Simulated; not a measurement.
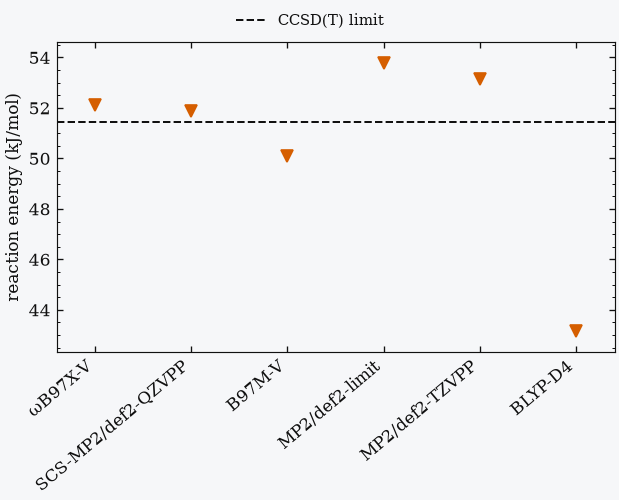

Electronic reaction energy of CH₆SeSn (C[Se][SnH3]) + CH₇NSeSi (NC[Se][SiH3]) → CH₆Se₂Si (C[Se][Se][SiH3]) + CH₇NSn (N[CH2][SnH3]) (SMILES in brackets) at several levels (functionals in def2-TZVPP unless a basis is named), isolated molecules at PBE0-D4 triple-zeta geometries, minima by their frequencies, no zero-point or thermal terms. The line is frozen-core CCSD(T) at the basis limit (MP2 extrapolated from triple and quadruple zeta, plus CCSD(T) less MP2 in a smaller set). The distance of SCS-MP2/def2-QZVPP and MP2/def2-TZVPP to the limit includes basis error. Core potentials past Kr.

What range do the values span, the line included?

Answer. From 43.2 kJ/mol (BLYP-D4) to 53.8 kJ/mol (MP2/def2-limit).

Give the values.

Answer.
```
             level  kJ/mol  less CCSD(T) limit
           ωB97X-V    52.1                 0.7
SCS-MP2/def2-QZVPP    51.9                 0.4
            B97M-V    50.1                −1.4
    MP2/def2-limit    53.8                 2.3
    MP2/def2-TZVPP    53.2                 1.7
           BLYP-D4    43.2                −8.3
     CCSD(T) limit    51.5                 0.0
```

Known limits of this run: no scalar relativity up to krypton; outer-core shells are correlated without core-valence functions, which makes the correlated values less sure; spin-orbit coupling is left out, and with Sn it can shift these values; one conformer of each flexible molecule.
